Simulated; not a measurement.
# Effective band structure of Zn4Se3S (Se on 75 % of the S sites, one arrangement), part 2 of 2

How much of the parent's band structure survives the second element in Zn4Se3S (Se on 75 % of the S sites, one arrangement)?

DFT, LDA, plane-wave PAW, scalar-relativistic; PAW set soft_1.

So far: Set-up; Relaxing the atoms.

The structure was built from a prototype and need not be the compound's stable phase.

## 3. Effective bands

The supercell folds the bands of 8 small cells together. Projecting each state on the small cell's wave vectors undoes that and gives the initial-state part of what angle-resolved photoemission maps, without matrix elements.

Input file input.yaml:

```yaml
crystal:
  lattice:
    - [0.0, 5.60325, 5.60325]
    - [5.60325, 0.0, 5.60325]
    - [5.60325, 5.60325, 0.0]
  atoms:
    - { symbol: Zn, position: [0.0032951021, 0.0032951021, 0.0032951021] }
    - { symbol: Zn, position: [0.0032951021, 0.0032951021, 0.4901146936] }
    - { symbol: Zn, position: [0.0032951021, 0.4901146936, 0.0032951021] }
    - { symbol: Zn, position: [-0.0098853064, 0.5032951021, 0.5032951021] }
    - { symbol: Zn, position: [0.4901146936, 0.0032951021, 0.0032951021] }
    - { symbol: Zn, position: [0.5032951021, -0.0098853064, 0.5032951021] }
    - { symbol: Zn, position: [0.5032951021, 0.5032951021, -0.0098853064] }
    - { symbol: Zn, position: [0.5032951021, 0.5032951021, 0.5032951021] }
    - { symbol: S, position: [0.125, 0.125, 0.125] }
    - { symbol: Se, position: [0.125, 0.125, 0.625] }
    - { symbol: Se, position: [0.125, 0.625, 0.125] }
    - { symbol: Se, position: [0.125, 0.625, 0.625] }
    - { symbol: Se, position: [0.625, 0.125, 0.125] }
    - { symbol: Se, position: [0.625, 0.125, 0.625] }
    - { symbol: Se, position: [0.625, 0.625, 0.125] }
    - { symbol: S, position: [0.625, 0.625, 0.625] }
kpoints:
  mp_grid: { grid: [4, 4, 4] }
scf:
  occupations: { method: fermi_dirac, width: 0.02 }
  n_extra_bands: 18
hamiltonian:
  xc: lda
  pseudopotentials: { kind: paw, paw: { folder: soft_1 }, xc_functional: pbe }
output:
  forces: true
  stress: true
  dos:
    projected: true
    de: 0.05
    e_range: [-30, 12]
    method: { smearing: { sigma: 0.1, scheme: gaussian } }
  eigenstates:
    kpoints:
      - [0.0, 0.0, 0.0]
      - [-0.1, -0.1, -0.1]
      - [-0.2, -0.2, -0.2]
      - [-0.3, -0.3, -0.3]
      - [-0.4, -0.4, -0.4]
      - [0.5, 0.5, 0.5]
      # [... 26 more points ...]
      - [0.125, 0.125, 0.25]
      - [0.0625, 0.0625, 0.125]
    e_range: [-7.0, 6.0]
    unfold: { supercell_matrix: [[2, 0, 0], [0, 2, 0], [0, 0, 2]] }
```

Started as:

```sh
$ dft run input.yaml --threads 4 --pin off --max-ram 11264MiB --backend cpu --events-out ev --progress --plain --runs-dir out
```

Numbers of over 12 decimals in the logs are rounded to 6 here.

The log of the run:

```text
[...]
Crystal: 16 atoms, lattice volume = 351.844 Å³
Basis set: ecut = 420 eV, 6855 PW (Γ)
Bands: 120, of which v1, the nominal top of the filled ones, is band 102 counted from 1 (101 counted from 0)
Symmetry: 48 space group operations
[...]
k-points: 8 of 64 (time reversal used)
[...]
SCF iter   1: F=—  HF=-60022.336793 eV  |F-HF|=—  |Δ(HF+E_count)|=         —  Δρ=5.66e-2  dr2=7.69e0  ethr=3.10e-3  ⟨swp⟩=6.5  Hψ=3964  notcnv=0  defer=17
[...]
SCF iter  10: F=-60019.699392 eV  HF=-60019.699392 eV  |F-HF|=1.04e-9  |Δ(HF+E_count)|=   7.75e-8  Δρ=1.09e-6  dr2=6.11e-9  ethr=4.90e-11  ⟨swp⟩=12.9  Hψ=4874  notcnv=0
SCF 1 converged in 10 iterations: F = -60019.699392 eV  dr2 = 6.11e-9
[...]
NSCF: frozen V_eff on 34 k-points
SCF converged after 10 iterations
Free energy (F): -60019.699392 eV
[...]
Internal energy: -60019.699392 eV  (E = F + TS)
E sigma→0 (E₀):  -60019.699392 eV
Fermi energy:    6.674733 eV
[...]
--- Forces (eV/Å), atoms counted from 1 ---
  atom   1  Zn    -0.00324931    -0.00324931    -0.00324931
  atom   2  Zn     0.00324931     0.00324931    -0.00324931
  atom   3  Zn     0.00324931    -0.00324931     0.00324931
  atom   4  Zn    -0.00324931     0.00324931     0.00324931
  atom   5  Zn    -0.00324931     0.00324931     0.00324931
  atom   6  Zn     0.00324931    -0.00324931     0.00324931
  atom   7  Zn     0.00324931     0.00324931    -0.00324931
  atom   8  Zn    -0.00324931    -0.00324931    -0.00324931
  atom   9  S     -0.00000000     0.00000000     0.00000000
  atom  10  Se    -0.00000000     0.00000000     0.00000000
  atom  11  Se    -0.00000000     0.00000000    -0.00000000
  atom  12  Se    -0.00000000     0.00000000    -0.00000000
  atom  13  Se    -0.00000000     0.00000000    -0.00000000
  atom  14  Se    -0.00000000     0.00000000     0.00000000
  atom  15  Se    -0.00000000     0.00000000     0.00000000
  atom  16  S     -0.00000000     0.00000000     0.00000000
  max |Σ_I F_I| component: 4.51e-16 eV/Å
--- Stress (GPa, compression-positive) ---
       -3.717009       0.000000      -0.000000
        0.000000      -3.717009       0.000000
       -0.000000       0.000000      -3.717009
  P = ⅓ Tr σ = -3.7170 GPa (-37.170 kbar)
--- Band table (eV; the first three rows and the last of 8) ---
  k-point 0: bands = [... 98 lower, 5.4206, 6.0737, 6.0737, 6.0737, 7.2537, 8.4101, 8.6303, 8.6303, ... 14 higher]
  k-point 1: bands = [... 98 lower, 5.3870, 5.3870, 5.9227, 5.9227, 8.2407, 8.6414, 9.2309, 9.2309, ... 14 higher]
  k-point 2: bands = [... 98 lower, 5.6105, 5.6105, 5.6105, 5.6105, 8.7482, 8.7482, 9.7419, 9.7419, ... 14 higher]
  k-point 7: bands = [... 98 lower, 5.0485, 5.0485, 5.2517, 5.2517, 10.0277, 10.0277, 10.2094, 10.2094, ... 14 higher]
```

Wall time 84 s (4 threads of Arm Neoverse V1, shared host); peak memory 1.8 GiB; 5.5 min of CPU time.

The column dr2 measures how far the density is from self-consistency, as an energy; F and HF (Harris–Foulkes) agree once it is small.

Numbers from this step:

```yaml
pressure: -3.717 GPa
gap_on_the_k_mesh: 1.180 eV
zero_of_energy: valence-band maximum
share_of_occupied_states_in_no_projected_shell: 0.0108 of the occupied states in the window
```

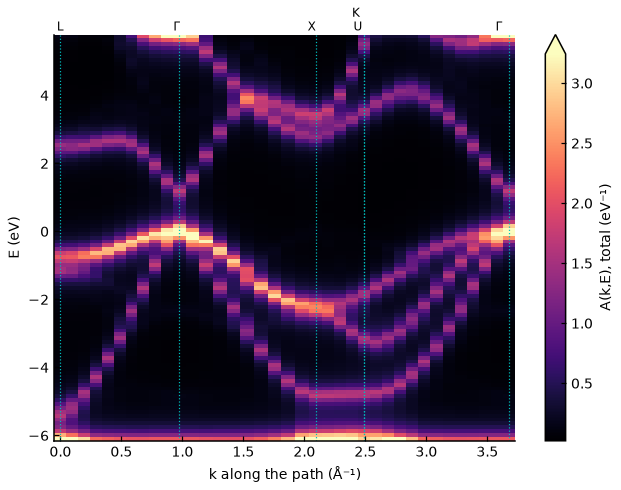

A(k,E), total over k along the path and E. Zero: valence-band maximum.

Peaks of A(k,E) at the labelled points: for each region the eleven nearest the zero at most, each over 6 % of that point's highest, and the highest may be left out; weight and spread sum the levels within three half widths or 0.3 eV, so near peaks share levels. Peaks of the spectral function:

```tsv
point	weight on	E (eV)	A (1/eV)	weight near the peak	rms spread of levels (eV)
L	total	-5.4	1.649	1	0.11
L	total	-1.16	1.553	2	0.226
L	total	-0.74	2.057	2	0.226
L	total	2.54	1.398	1	0.095
Γ	total	0	4.642	2.883	0
Γ	total	1.18	1.694	0.976	0
X	total	-4.82	1.716	0.988	0
X	total	-2.22	2.42	1.979	0.113
X	total	2.78	1.326	0.992	0.172
X	total	3.42	1.837	1.317	0.13
U	total	-4.78	1.691	1.005	0.072
U	total	-3.18	1.59	0.942	0
U	total	-1.84	1.556	1.004	0.111
U	total	3.52	1.518	0.973	0.11
U	total	5.48	1.332	0.956	0.083
K	total	-4.78	1.691	1.005	0.072
K	total	-3.18	1.59	0.942	0
K	total	-1.84	1.556	1.004	0.111
K	total	3.52	1.518	0.973	0.11
K	total	5.48	1.332	0.956	0.083
```

Edge weights, by row:

```tsv
state (among the solved points)	E (eV)	k1	k2	k3	weight
valence top	0	0	0	0	0.961
valence top	0	0.5	0	0.5	0.013
valence top	0	0	0.5	0.5	0.013
valence top	0	0.5	0.5	0	0.013
conduction bottom	1.18	0	0	0	0.976
```

The DOS has structure finer than the step of the table below, so its rows give means over 1 eV, whole bins alone (the curve runs from -15.0 to 6.08 eV). Peaks (eV: height): total -12.3: 30.1, -6.5: 151, -6.2: 149, 5.5: 24.5; Zn 3d -6.5: 141, -6.2: 147; Se 4p -2.4: 11.0, -1.6: 10.7, -1.2: 9.62, -0.8: 10.7; Se 4s -12.3: 19.6; S 3p -6.6: 3.07, -4.7: 3.62, -2.5: 3.42, -1.6: 5.15.

* holds the states left over by the projection beside any projected weight of its own. Table of DOS by E, zero at the valence-band maximum; means over each step; 7 of 8 lines; values in states/eV/cell:

```tsv
E (eV)	total	Zn 3d	Se 4p	Se 4s	S 3p	Zn 4s	S 3s
-14	7.1e-4	0	0	3.8e-4	0	2.2e-4	1.0e-4
-13	6.06	0.142	0.0380	3.91	0.00946	1.02	0.917
-12	9.94	0.475	0.0268	6.48	0.00577	0.481	2.44
-11	0	0	0	0	0	0	0
-10	0	0	0	0	0	0	0
-9	0	0	0	0	0	0	0
-8	0	0	0	0	0	0	0
-7	23.1	21.3	0.949	0.00335	0.596	0.209	8.8e-4
-6	56.9	54.8	1.04	0.242	0.314	0.380	0.0927
-5	8.29	0.701	3.64	0.152	1.43	2.23	0.0504
-4	5.12	0.658	2.08	0.272	0.889	1.02	0.110
-3	7.48	0.493	4.22	0.146	1.93	0.376	0.0627
-2	14.1	0.666	9.10	0.0752	3.37	0.270	0.0285
-1	11.0	0.529	8.33	0.0566	1.55	0.139	0.0189
0	1.98	0.103	1.54	4.2e-5	0.295	2.1e-4	0
1	0.0312	0	0	0.00702	0	0.0209	0.00303
2	0.410	0.00130	0.0625	0.0440	0.0207	0.219	0.0223
3	5.70	0.0147	0.805	0.278	0.304	2.35	0.123
4	11.6	0.0282	1.67	0.205	0.536	3.73	0.0786
5	5.65	0.00898	0.498	0.0258	0.141	0.843	0.00804
```

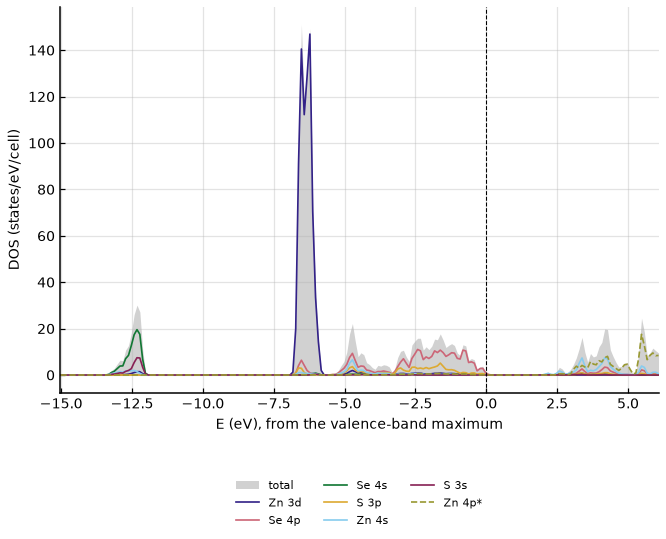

DOS against E.

Sums over each group's atoms; a table of it gives point samples, which can step over narrow peaks. Table of DOS of the group by E, zero at the valence-band maximum; values in states/eV:

```tsv
E (eV)	Zn1: Zn 3d	Se10: Se 4p	Se10: Se 4s	S9: S 3p	Zn1: Zn 4s	S9: S 3s
-14	0	0	0	0	0	0
-12	0.163	0.00377	1.90	8.4e-4	0.0623	0.883
-10	0	0	0	0	0	0
-8	0	0	0	0	0	0
-6	34.9	0.384	0.620	0.0944	0.412	0.269
-4	0.402	1.34	0.187	0.498	0.573	0.0598
-2	0.510	7.54	0.0364	2.94	0.136	0.0280
0	0.0634	0.891	0	0.196	1.4e-4	0
2	0.00102	0.0470	0.0416	0.0171	0.163	0.0186
4	0.0295	1.72	0.230	0.612	4.00	0.108
6	0.0110	0.471	0.0265	0.219	0.869	0.00648
```

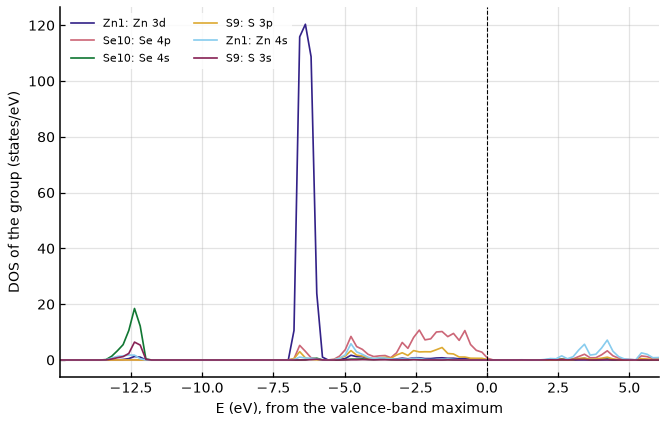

DOS of the group, plotted against E.

This run's widths, added to any smearing of the DOS itself: Gaussian 0.35 eV, Lorentzian 0.2 eV plus 0.05 an eV of depth. The intensity by binding energy, zero at the valence-band maximum; values in % of the maximum within 13 eV:

```tsv
binding energy (eV)	21.2 eV	150 eV	1486.7 eV	8047.8 eV
0	13.7	0.637	2.28	5.94
2	67.4	2.67	10.6	28.7
4	21.5	3.20	6.28	16.8
6	62.5	63.6	63.8	34.8
8	4.48	3.96	4.16	3.41
10	1.01	0.844	1.30	4.21
12	-	1.61	9.34	67.5
14	-	0.347	1.51	10.3
```

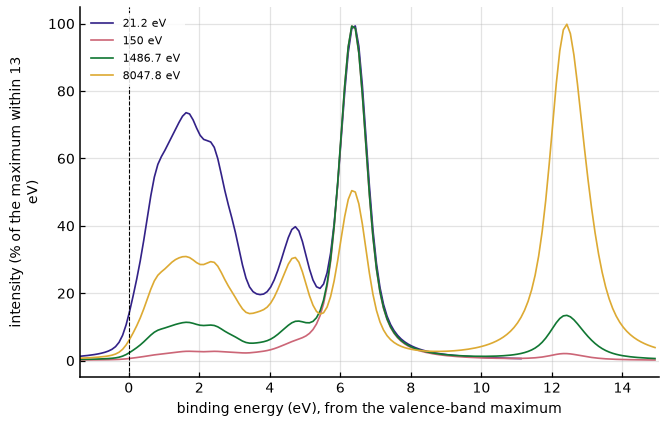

Intensity against binding energy.

Maxima picked by a test of local sharpness, so broad peaks and shoulders can be missing; peaks within 0.45 eV of a curve's cut are left out. Valence peaks, by row:

```tsv
photon energy (eV)	binding energy (eV)	height (% of the maximum within 13 eV)	main shell	its share (%)
21.2	6.399	100	Zn 3d	84.06
21.2	4.699	39.81	Se 4p	73.47
21.2	1.649	73.69	Se 4p	82.02
150	6.349	100	Zn 3d	99.65
1487	12.4	13.49	Se 4s	69.23
1487	6.349	100	Zn 3d	97.28
1487	4.799	11.78	Zn 3d	46.04
1487	1.649	11.41	Se 4p	74.05
8048	12.4	100	Se 4s	83.62
8048	6.349	50.76	Zn 3d	77.64
8048	4.699	30.75	Se 4p	41.98
8048	2.349	29.44	Se 4p	79.83
8048	1.599	30.94	Se 4p	86.23
```

The intensity has structure finer than the step of the table below, so its rows give means over 2 eV, whole bins alone (the curve runs from -15.0 to 1.38 eV). Peaks (eV: height): Zn L-alpha -6.3: 99.8; S K-beta -1.9: 100.0; S L2,3 -12.3: 99.6; Se K-beta valence -1.7: 100.0; Se L3-N1 -12.4: 99.9.

Shapes are the site's partial DOS without matrix elements, which overweights lines from ligand s bands. Intensity against emission energy less the core level's binding energy, zero at the valence-band maximum; means over each step; values in % of the unpolarised maximum:

```tsv
emission energy less the core level's binding energy (eV)	Zn L-alpha	S K-beta	S L2,3	Se K-beta valence	Se L3-N1
-14	0.752	0.531	16.2	2.26	36.1
-12	1.57	0.881	62.1	3.46	75.4
-10	2.81	1.44	4.52	5.84	14.8
-8	19.5	6.22	1.24	13.7	4.89
-6	67.7	25.1	3.21	33.5	5.50
-4	9.05	49.7	4.61	61.3	6.10
-2	3.30	87.6	2.28	94.1	3.48
0	1.39	24.6	0.323	57.6	1.18
```

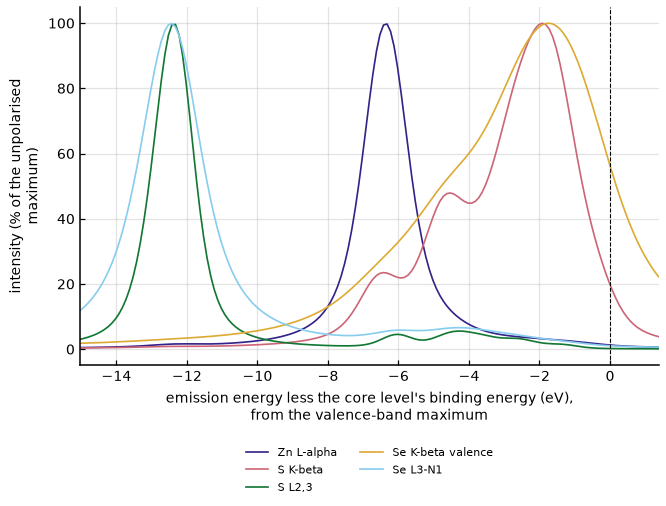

Intensity against emission energy less the core level's binding energy.

Window up to 6.1 eV. Shell moments, by row:

```tsv
element	shell	occupied states an atom	centre of occupied part (eV)	rms width of occupied part (eV)	centre up to the window's top (eV)	rms width up to the window's top (eV)
Zn	4s	0.766	-6.454	3.698	-0.505	5.781
Zn	3d	9.983	-6.276	0.9168	-6.268	0.9624
S	3s	1.859	-11.6	2.499	-10.69	4.344
S	3p	5.194	-2.949	1.709	-2.223	2.713
Se	4s	1.889	-11.78	2.34	-11.03	4.013
Se	4p	5.16	-2.546	1.734	-1.853	2.644
Zn	4p*	0.1936	-2.354	1.459	4.214	2.205
```

Shapes are the site's partial DOS without matrix elements, which overweights lines from ligand s bands. Emission peaks, by row:

```tsv
line	energy (eV)	height (%)
Zn L-alpha	-6.349	100
S K-beta	-6.399	23.5
S K-beta	-4.549	47.95
S K-beta	-1.899	100
S L2,3	-12.35	100
S L2,3	-4.299	5.568
Se K-beta valence	-1.749	100
Se L3-N1	-12.45	100
```

Recipe: projected DOS times atomic cross section and asymmetry factor (unpolarised light, 54.7° from the beam), occupied states only, Fermi edge at 20 K, a Lorentzian width of 0.2 eV growing by 0.05 eV per eV of binding energy, and a resolution of 0.35 eV. Curves are cut 10 eV under the photon energy, above any shell that the free atom's threshold puts out of reach, or at the lower edge of the window: 11.2 eV at 21.2 eV, 15 eV at 150 eV, 15 eV at 1486.7 eV and 15 eV at 8047.8 eV. A star in tables and legends marks shells that hold the states left over by the projection (1.1 % of the filled ones), a stand-in for orbitals that the files don't project on. Matrix elements of the solid and inelastic losses aren't modelled, nor non-dipole terms, which matter above 3 keV.

Share of each shell in the spectrum's area (%), by photon energy:

```tsv
shell	21.2 eV	150 eV	1486.7 eV	8047.8 eV
Zn 4s	0.1	0.2	1.9	7.8
Zn 3d	29.5	94.9	67.4	14.2
S 3s	0.0	0.6	2.8	6.4
S 3p	10.6	1.7	2.0	1.0
Se 4s	0.0	1.1	9.3	43.4
Se 4p	59.7	1.5	16.4	26.9
```

States with weight above 0.08 nearest the zero at L of the zone, within the window kept, -6.4 to 5.7 eV (levels that the program groups as degenerate share a row):

```tsv
E (eV)	weight, total
-6.23	0.75
-6.09	0.75
-6.05	0.25
-5.39	0.75
-5.14	0.25
-1.18	0.75
-0.77	0.75
-0.65	0.50
2.34	0.25
2.56	0.75
```

States with weight above 0.08 nearest the zero at Γ of the zone, within the window kept, -6.4 to 5.7 eV (levels that the program groups as degenerate share a row):

```tsv
E (eV)	weight, total
-6.36	0.18
-6.25	1.80
0.00	2.88
1.18	0.98
```

States with weight above 0.08 nearest the zero at X of the zone, within the window kept, -6.4 to 5.7 eV (levels that the program groups as degenerate share a row):

```tsv
E (eV)	weight, total
-6.36	0.94
-6.20	0.99
-6.08	0.66
-6.03	0.32
-4.82	0.99
-2.35	0.98
-2.13	1.00
2.77	0.67
3.13	0.33
3.43	0.99
```

States with weight above 0.08 nearest the zero at U of the zone, within the window kept, -6.4 to 5.7 eV (levels that the program groups as degenerate share a row):

```tsv
E (eV)	weight, total
-6.33	0.89
-6.23	0.89
-5.96	0.90
-4.79	0.98
-3.18	0.94
-1.88	0.34
-1.81	0.61
3.52	0.93
5.44	0.58
5.61	0.38
```

The largest force component on a free atom is 0.003 eV/Å, so the atoms are at rest for these settings too.

## 4. Results

| Property | Result |
| --- | --- |
| least gap of the main run, on its meshes and path | 1.18 eV |
| valence top among the solved points | 0.00 eV, weight 0.96 at (0.00, 0.00, 0.00) of the small cell's zone |
| conduction bottom among the solved points | 1.18 eV, weight 0.98 at (0.00, 0.00, 0.00) of the small cell's zone |
| weight of the stored levels near the edges (6 eV each way at most) held by levels of under half a state | 13 %, in 6.5 levels a point |
| strongest listed peak within 13 eV of the zero, at 1486.7 eV | 6.3 eV binding, mostly Zn 3d |
| strongest listed peak within 13 eV of the zero, at 21.2 eV | 6.4 eV binding, mostly Zn 3d |
| Zn 3d centre of the filled part | -6.28 eV (10.0 states an atom) |

In words: In Zn4Se3S (Se on 75 % of the S sites, one arrangement), 76 % of the unfolded weight of the stored levels near the edges (6 eV each way at most) lies in levels of weight 0.8 or more, which follow one band of the small cell, and 13 % in levels under 0.5; close or degenerate levels can share a band's weight without a visible splitting, and the cell has a gap of 1.18 eV. At 21.2 eV the valence spectrum has its highest listed peaks within 10.8 eV at 1.6 eV (Se 4p), 4.7 eV (Se 4p) and 6.4 eV (Zn 3d). At 1486.7 eV the valence spectrum has its highest listed peak within 13 eV at 6.3 eV (Zn 3d). The shell named is the one with most of the intensity, cross sections included, not always the one with most states there. In the main run, from 1486.7 eV towards hard X-rays the Se 4s share grows by 34 points, as its cross section falls more slowly with photon energy than those of the shells it gains on. Semilocal functionals put filled localised shells such as Zn 3d too near the top of the filled states. The spectra rest on a 4×4×4 mesh, so closely spaced maxima can be ripples of the mesh. Semilocal Kohn–Sham gaps are too small. Point labels of the unfolded spectra are those of the small cell's ideal zone; band tables of other cells use their own zones, and a strained cell shifts the points a little. One cell of 16 atoms and one direction of each star were sampled; over many such cells the split levels would merge into broadened bands.

[Logs are printed without paths, hosts, clocks, repeated set-up lines and the standing remarks that a program may print on its own settings, such as how far it seeks lower states.]

[Hosts, paths, dates, database ids (printed as entryN), source tags and the programs' standing remarks are cut or masked in the printed files.]

[Maps of the electrostatic potential energy from the program leave out the sawtooth potential of an applied field or a dipole correction, so their vacuum need not be flat; work functions include it.]
